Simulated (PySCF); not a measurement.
# C3H5FO2: core binding energies at several levels of theory, part 3 of 4

PySCF 2.14.0. Atoms count from 0.

## Step 8: Core holes by ΔSCF: SCAN, X2C

Job settings and geometry (Å):

```
{"job": {"kind": "xps", "basis": "pcX-1"}, "charge": 0, "multiplicity": 1}
F     -0.485825     1.915828     0.207015
C     -0.265124     0.821688    -0.592519
C     -1.003200    -0.393134    -0.003706
O      0.021542    -1.287281     0.348282
C      1.180587    -0.524495     0.430527
O      1.057645     0.455845    -0.573459
H     -0.547584     1.106334    -1.617076
H     -1.677451    -0.879463    -0.723275
H     -1.586739    -0.057168     0.872689
H      2.058780    -1.150072     0.219901
H      1.280491    -0.039014     1.423981
```

Level: delta-SCF UKS SCAN, pcX-1 on the ionised atom, pcseg-1 elsewhere, spin-free X2C.

Standard output:

```text
ground state, core basis on atom 0 (F), 119 functions
  cycle   1  E = -367.50527433  |g| = 8.31e-01
  cycle   2  E = -367.31076449  |g| = 1.36e+00
  cycle   3  E = -367.61404840  |g| = 8.88e-02
  cycle   4  E = -367.61545129  |g| = 4.23e-02
  cycle   5  E = -367.61580213  |g| = 1.38e-02
  cycle   6  E = -367.61583211  |g| = 5.87e-03
  cycle   7  E = -367.61583774  |g| = 7.68e-04
  cycle   8  E = -367.61583752  |g| = 4.19e-04
  E(ground) = -367.62710581 Eh
hole in F 1s of atom 0
  cycle   1  E = -341.27894609  |g| = 2.57e+00
  cycle   2  E = -340.94758425  |g| = 2.25e+00
  cycle   3  E = -341.95423669  |g| = 7.08e-01
  cycle   4  E = -342.05647067  |g| = 4.95e-01
  cycle   5  E = -342.14756317  |g| = 7.01e-02
  cycle   6  E = -342.14879885  |g| = 4.33e-02
  cycle   7  E = -342.14957451  |g| = 8.95e-03
  cycle   8  E = -342.14960206  |g| = 2.92e-03
  cycle   9  E = -342.14960492  |g| = 5.88e-04
  cycle  10  E = -342.14960532  |g| = 1.25e-04
  E(ion) = -342.16700430 Eh   <S^2> = 0.7569   hole on atom = 1.000   binding energy = 692.805 eV
ground state, core basis on atom 1 (C), 119 functions
  cycle   1  E = -367.61758022  |g| = 4.06e-02
  cycle   2  E = -367.61739260  |g| = 4.92e-02
  cycle   3  E = -367.61785074  |g| = 7.40e-03
  cycle   4  E = -367.61785597  |g| = 5.07e-03
  cycle   5  E = -367.61786213  |g| = 6.51e-04
  cycle   6  E = -367.61786060  |g| = 2.71e-04
  E(ground) = -367.62677698 Eh
hole in C 1s of atom 1
  cycle   1  E = -356.23892812  |g| = 1.50e+00
  cycle   2  E = -352.58673218  |g| = 2.96e+00
  cycle   3  E = -356.31872971  |g| = 1.08e+00
  cycle   4  E = -356.71145333  |g| = 4.41e-01
  cycle   5  E = -356.77123275  |g| = 1.71e-01
  cycle   6  E = -356.77807438  |g| = 9.09e-02
  cycle   7  E = -356.78090151  |g| = 2.21e-02
  cycle   8  E = -356.78109658  |g| = 7.08e-03
  cycle   9  E = -356.78112219  |g| = 3.34e-03
  cycle  10  E = -356.78112855  |g| = 1.69e-03
  cycle  11  E = -356.78113253  |g| = 4.90e-04
  E(ion) = -356.79008916 Eh   <S^2> = 0.7734   hole on atom = 1.000   binding energy = 294.881 eV
ground state, core basis on atom 2 (C), 119 functions
  cycle   1  E = -367.61795976  |g| = 4.93e-02
  cycle   2  E = -367.61755354  |g| = 6.43e-02
  cycle   3  E = -367.61846604  |g| = 4.90e-03
  cycle   4  E = -367.61846712  |g| = 4.57e-03
  cycle   5  E = -367.61846944  |g| = 5.95e-04
  cycle   6  E = -367.61846973  |g| = 2.21e-04
  E(ground) = -367.62744238 Eh
hole in C 1s of atom 2
  cycle   1  E = -356.30950457  |g| = 1.50e+00
  cycle   2  E = -355.27241117  |g| = 2.07e+00
  cycle   3  E = -356.78066857  |g| = 4.47e-01
  cycle   4  E = -356.83236198  |g| = 2.66e-01
  cycle   5  E = -356.85655744  |g| = 6.31e-02
  cycle   6  E = -356.85788083  |g| = 1.97e-02
  cycle   7  E = -356.85803954  |g| = 6.94e-03
  cycle   8  E = -356.85805934  |g| = 4.05e-03
  cycle   9  E = -356.85806985  |g| = 1.58e-03
  cycle  10  E = -356.85807162  |g| = 8.18e-04
  cycle  11  E = -356.85807230  |g| = 4.90e-04
  E(ion) = -356.86616734 Eh   <S^2> = 0.7715   hole on atom = 1.000   binding energy = 292.829 eV
ground state, core basis on atom 3 (O), 119 functions
  cycle   1  E = -367.62018577  |g| = 3.99e-02
  cycle   2  E = -367.61997063  |g| = 4.62e-02
  cycle   3  E = -367.62047554  |g| = 6.36e-03
  cycle   4  E = -367.62047753  |g| = 4.97e-03
  cycle   5  E = -367.62048285  |g| = 4.12e-04
  E(ground) = -367.62752520 Eh
hole in O 1s of atom 3
  cycle   1  E = -347.00312340  |g| = 2.22e+00
  cycle   2  E = -346.26483613  |g| = 2.34e+00
  cycle   3  E = -347.68222951  |g| = 5.87e-01
  cycle   4  E = -347.75124879  |g| = 3.67e-01
  cycle   5  E = -347.79902783  |g| = 8.83e-02
  cycle   6  E = -347.80144479  |g| = 3.38e-02
  cycle   7  E = -347.80182056  |g| = 9.58e-03
  cycle   8  E = -347.80184269  |g| = 4.76e-03
  cycle   9  E = -347.80185404  |g| = 8.86e-04
  cycle  10  E = -347.80185412  |g| = 3.45e-04
  E(ion) = -347.81040850 Eh   <S^2> = 0.7619   hole on atom = 1.000   binding energy = 539.251 eV
ground state, core basis on atom 4 (C), 119 functions
  cycle   1  E = -367.61687284  |g| = 3.44e-02
  cycle   2  E = -367.61667193  |g| = 4.39e-02
  cycle   3  E = -367.61708600  |g| = 5.88e-03
  cycle   4  E = -367.61708791  |g| = 4.82e-03
  cycle   5  E = -367.61709334  |g| = 6.44e-04
  cycle   6  E = -367.61709370  |g| = 2.13e-04
  E(ground) = -367.62597002 Eh
hole in C 1s of atom 4
  cycle   1  E = -356.26723091  |g| = 1.50e+00
  cycle   2  E = -354.84316932  |g| = 2.28e+00
  cycle   3  E = -356.73010326  |g| = 4.46e-01
  cycle   4  E = -356.78447827  |g| = 2.70e-01
  cycle   5  E = -356.80615329  |g| = 1.12e-01
  cycle   6  E = -356.81049270  |g| = 2.93e-02
  cycle   7  E = -356.81087697  |g| = 6.30e-03
  cycle   8  E = -356.81090112  |g| = 4.47e-03
  cycle   9  E = -356.81091314  |g| = 2.35e-03
  cycle  10  E = -356.81091711  |g| = 6.33e-04
  cycle  11  E = -356.81091703  |g| = 3.92e-04
  E(ion) = -356.81830418 Eh   <S^2> = 0.7746   hole on atom = 1.000   binding energy = 294.092 eV
ground state, core basis on atom 5 (O), 119 functions
  cycle   1  E = -367.62097109  |g| = 4.16e-02
  cycle   2  E = -367.62075117  |g| = 4.80e-02
  cycle   3  E = -367.62129256  |g| = 5.13e-03
  cycle   4  E = -367.62129525  |g| = 3.33e-03
  cycle   5  E = -367.62129592  |g| = 5.80e-04
  cycle   6  E = -367.62129400  |g| = 1.59e-04
  E(ground) = -367.62805111 Eh
hole in O 1s of atom 5
  cycle   1  E = -346.99102853  |g| = 2.22e+00
  cycle   2  E = -346.10522331  |g| = 2.43e+00
  cycle   3  E = -347.61374023  |g| = 7.13e-01
  cycle   4  E = -347.72435819  |g| = 4.46e-01
  cycle   5  E = -347.79129252  |g| = 8.09e-02
  cycle   6  E = -347.79335136  |g| = 2.47e-02
  cycle   7  E = -347.79363081  |g| = 5.43e-03
  cycle   8  E = -347.79364334  |g| = 1.51e-03
  cycle   9  E = -347.79364383  |g| = 6.29e-04
  cycle  10  E = -347.79364455  |g| = 1.61e-04
  E(ion) = -347.80218402 Eh   <S^2> = 0.7620   hole on atom = 1.000   binding energy = 539.489 eV
```

It took 23 s on 1 thread of Arm Neoverse V2, shared host; peak memory 0.53 GiB.

The holes in one table. −ε is the ground-state orbital energy:

| hole | stands for | environment | ΔSCF (eV) | −ε (eV) | ⟨S²⟩ |
| --- | --- | --- | --- | --- | --- |
| F1s on F0 | F0 | fluorine on an sp3 carbon | 692.80 | 666.2 | 0.757 |
| C1s on C1 | C1 | sp3 CH bonded to F and O | 294.88 | 277.3 | 0.773 |
| C1s on C2 | C2 | sp3 CH2 bonded to O | 292.83 | 275.4 | 0.771 |
| O1s on O3 | O3 | ether oxygen | 539.25 | 517.0 | 0.762 |
| C1s on C4 | C4 | sp3 carbon bearing two oxygens | 294.09 | 276.5 | 0.775 |
| O1s on O5 | O5 | ether oxygen | 539.49 | 517.3 | 0.762 |

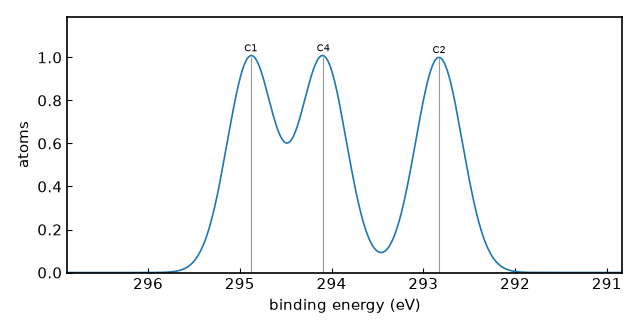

The C1s photoelectron lines, weighted by the number of atoms. Lines are broadened to a width of 0.60 eV (Gaussian).

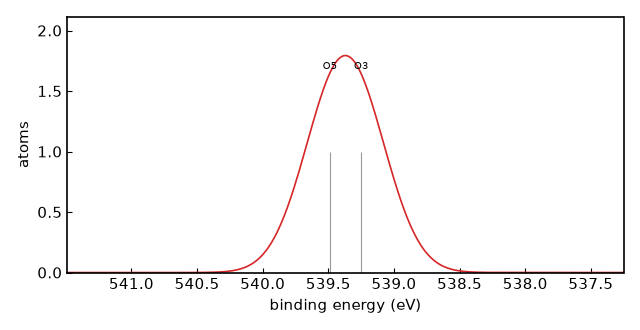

The O1s photoelectron lines, weighted by the number of atoms. Lines are broadened to a width of 0.60 eV (Gaussian).

## Step 9: X-ray photoelectron lines: SCAN, X2C

The job, as its differences from that of step 8:

```diff
@@ -1,2 +1,2 @@
-{"job": {"kind": "xps", "basis": "pcX-1"}, "charge": 0, "multiplicity": 1}
+{"job": {"kind": "xps", "basis": "def2-TZVP"}, "charge": 0, "multiplicity": 1}
 F     -0.485825     1.915828     0.207015
```

With the program's defaults for keys left out, this is: delta-SCF UKS SCAN, def2-TZVP on the ionised atom, pcseg-1 elsewhere, spin-free X2C.

Standard output:

```text
ground state, core basis on atom 0 (F), 126 functions
  cycle   1  E = -367.56625115  |g| = 8.25e-01
  cycle   2  E = -367.36122212  |g| = 1.38e+00
  cycle   3  E = -367.67611835  |g| = 8.67e-02
  cycle   4  E = -367.67732137  |g| = 4.58e-02
  cycle   5  E = -367.67771976  |g| = 1.47e-02
  cycle   6  E = -367.67775333  |g| = 5.65e-03
  cycle   7  E = -367.67775835  |g| = 7.12e-04
  cycle   8  E = -367.67775854  |g| = 3.40e-04
  E(ground) = -367.68884851 Eh
hole in F 1s of atom 0
  cycle   1  E = -341.32839523  |g| = 2.46e+00
  cycle   2  E = -341.02068888  |g| = 2.03e+00
  cycle   3  E = -341.96843350  |g| = 7.49e-01
  cycle   4  E = -342.11339813  |g| = 4.51e-01
  cycle   5  E = -342.18708169  |g| = 7.69e-02
  cycle   6  E = -342.18868753  |g| = 4.35e-02
  cycle   7  E = -342.18946035  |g| = 8.90e-03
  cycle   8  E = -342.18948674  |g| = 3.06e-03
  cycle   9  E = -342.18949075  |g| = 6.11e-04
  cycle  10  E = -342.18949138  |g| = 1.24e-04
  E(ion) = -342.20722259 Eh   <S^2> = 0.7566   hole on atom = 1.000   binding energy = 693.390 eV
ground state, core basis on atom 1 (C), 126 functions
  cycle   1  E = -367.64535575  |g| = 8.35e-02
  cycle   2  E = -367.64318209  |g| = 1.43e-01
  cycle   3  E = -367.64639725  |g| = 8.20e-03
  cycle   4  E = -367.64640787  |g| = 4.04e-03
  cycle   5  E = -367.64641178  |g| = 8.65e-04
  cycle   6  E = -367.64641187  |g| = 3.31e-04
  E(ground) = -367.65582375 Eh
hole in C 1s of atom 1
  cycle   1  E = -356.26868266  |g| = 1.47e+00
  cycle   2  E = -352.64545263  |g| = 2.84e+00
  cycle   3  E = -356.30934352  |g| = 1.10e+00
  cycle   4  E = -356.72008306  |g| = 4.56e-01
  cycle   5  E = -356.78694539  |g| = 1.78e-01
  cycle   6  E = -356.79411508  |g| = 9.90e-02
  cycle   7  E = -356.79743768  |g| = 2.56e-02
  cycle   8  E = -356.79769947  |g| = 7.34e-03
  cycle   9  E = -356.79772502  |g| = 3.46e-03
  cycle  10  E = -356.79773245  |g| = 1.71e-03
  cycle  11  E = -356.79773544  |g| = 5.26e-04
  cycle  12  E = -356.79773497  |g| = 1.94e-04
  E(ion) = -356.80676144 Eh   <S^2> = 0.7722   hole on atom = 1.000   binding energy = 295.218 eV
ground state, core basis on atom 2 (C), 126 functions
  cycle   1  E = -367.64291941  |g| = 2.56e-02
  cycle   2  E = -367.64288887  |g| = 2.79e-02
  cycle   3  E = -367.64304223  |g| = 7.39e-03
  cycle   4  E = -367.64305141  |g| = 2.29e-03
  cycle   5  E = -367.64305221  |g| = 5.51e-04
  cycle   6  E = -367.64305316  |g| = 1.83e-04
  E(ground) = -367.65254035 Eh
hole in C 1s of atom 2
  cycle   1  E = -356.33399063  |g| = 1.47e+00
  cycle   2  E = -355.32928911  |g| = 1.94e+00
  cycle   3  E = -356.77375667  |g| = 4.87e-01
  cycle   4  E = -356.84358810  |g| = 2.66e-01
  cycle   5  E = -356.86825861  |g| = 5.57e-02
  cycle   6  E = -356.86930846  |g| = 2.03e-02
  cycle   7  E = -356.86948196  |g| = 7.23e-03
  cycle   8  E = -356.86950490  |g| = 4.07e-03
  cycle   9  E = -356.86951410  |g| = 1.85e-03
  cycle  10  E = -356.86951785  |g| = 6.98e-04
  cycle  11  E = -356.86951844  |g| = 5.26e-04
  cycle  12  E = -356.86951835  |g| = 1.42e-04
  E(ion) = -356.87768079 Eh   <S^2> = 0.7706   hole on atom = 1.000   binding energy = 293.199 eV
ground state, core basis on atom 3 (O), 126 functions
  cycle   1  E = -367.66460601  |g| = 3.76e-02
  cycle   2  E = -367.66418581  |g| = 5.99e-02
  cycle   3  E = -367.66482170  |g| = 7.07e-03
  cycle   4  E = -367.66482724  |g| = 3.12e-03
  cycle   5  E = -367.66483323  |g| = 8.18e-04
  cycle   6  E = -367.66483173  |g| = 2.73e-04
  E(ground) = -367.67269801 Eh
hole in O 1s of atom 3
  cycle   1  E = -347.03885380  |g| = 2.14e+00
  cycle   2  E = -346.32050174  |g| = 2.14e+00
  cycle   3  E = -347.67479489  |g| = 6.43e-01
  cycle   4  E = -347.77887076  |g| = 3.50e-01
  cycle   5  E = -347.82123553  |g| = 9.55e-02
  cycle   6  E = -347.82420254  |g| = 3.41e-02
  cycle   7  E = -347.82459448  |g| = 7.81e-03
  cycle   8  E = -347.82461020  |g| = 4.29e-03
  cycle   9  E = -347.82461777  |g| = 8.02e-04
  cycle  10  E = -347.82461800  |g| = 3.58e-04
  E(ion) = -347.83330196 Eh   <S^2> = 0.7617   hole on atom = 1.000   binding energy = 539.857 eV
ground state, core basis on atom 4 (C), 126 functions
  cycle   1  E = -367.64363036  |g| = 5.68e-02
  cycle   2  E = -367.64250874  |g| = 9.67e-02
  cycle   3  E = -367.64416989  |g| = 6.90e-03
  cycle   4  E = -367.64417910  |g| = 3.01e-03
  cycle   5  E = -367.64418028  |g| = 7.96e-04
  cycle   6  E = -367.64418054  |g| = 2.17e-04
  E(ground) = -367.65337947 Eh
hole in C 1s of atom 4
  cycle   1  E = -356.29508865  |g| = 1.47e+00
  cycle   2  E = -354.90773276  |g| = 2.15e+00
  cycle   3  E = -356.73010526  |g| = 4.75e-01
  cycle   4  E = -356.80180184  |g| = 2.56e-01
  cycle   5  E = -356.82115432  |g| = 1.08e-01
  cycle   6  E = -356.82515306  |g| = 3.07e-02
  cycle   7  E = -356.82557705  |g| = 6.78e-03
  cycle   8  E = -356.82560678  |g| = 4.29e-03
  cycle   9  E = -356.82561843  |g| = 2.93e-03
  cycle  10  E = -356.82562442  |g| = 5.61e-04
  cycle  11  E = -356.82562488  |g| = 2.11e-04
  E(ion) = -356.83307451 Eh   <S^2> = 0.7738   hole on atom = 1.000   binding energy = 294.435 eV
ground state, core basis on atom 5 (O), 126 functions
  cycle   1  E = -367.66473970  |g| = 4.15e-02
  cycle   2  E = -367.66419096  |g| = 6.83e-02
  cycle   3  E = -367.66500478  |g| = 9.19e-03
  cycle   4  E = -367.66501829  |g| = 2.95e-03
  cycle   5  E = -367.66502017  |g| = 6.97e-04
  cycle   6  E = -367.66502029  |g| = 2.95e-04
  E(ground) = -367.67246089 Eh
hole in O 1s of atom 5
  cycle   1  E = -347.02815946  |g| = 2.14e+00
  cycle   2  E = -346.16806454  |g| = 2.24e+00
  cycle   3  E = -347.60514983  |g| = 7.63e-01
  cycle   4  E = -347.75512124  |g| = 4.23e-01
  cycle   5  E = -347.81401726  |g| = 8.58e-02
  cycle   6  E = -347.81644954  |g| = 2.51e-02
  cycle   7  E = -347.81674125  |g| = 4.03e-03
  cycle   8  E = -347.81674935  |g| = 1.52e-03
  cycle   9  E = -347.81675067  |g| = 6.21e-04
  cycle  10  E = -347.81675040  |g| = 1.86e-04
  E(ion) = -347.82542719 Eh   <S^2> = 0.7619   hole on atom = 1.000   binding energy = 540.065 eV
```

It took 27 s on 1 thread of Arm Neoverse V2, shared host; peak memory 0.53 GiB.

The holes in one table. −ε is the ground-state orbital energy:

| hole | stands for | environment | ΔSCF (eV) | −ε (eV) | ⟨S²⟩ |
| --- | --- | --- | --- | --- | --- |
| F1s on F0 | F0 | fluorine on an sp3 carbon | 693.39 | 666.7 | 0.757 |
| C1s on C1 | C1 | sp3 CH bonded to F and O | 295.22 | 277.2 | 0.772 |
| C1s on C2 | C2 | sp3 CH2 bonded to O | 293.20 | 275.4 | 0.771 |
| O1s on O3 | O3 | ether oxygen | 539.86 | 517.2 | 0.762 |
| C1s on C4 | C4 | sp3 carbon bearing two oxygens | 294.44 | 276.4 | 0.774 |
| O1s on O5 | O5 | ether oxygen | 540.07 | 517.5 | 0.762 |

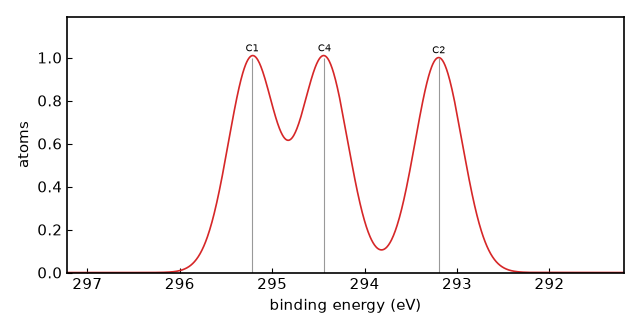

The C1s photoelectron lines, weighted by the number of atoms. Lines are broadened to a width of 0.60 eV (Gaussian).

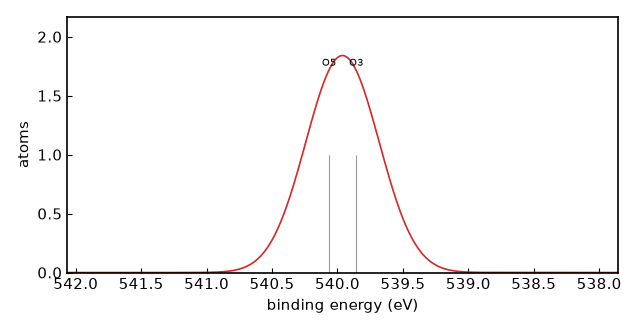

The O1s photoelectron lines, weighted by the number of atoms. Lines are broadened to a width of 0.60 eV (Gaussian).

[end of part 3 of 4]
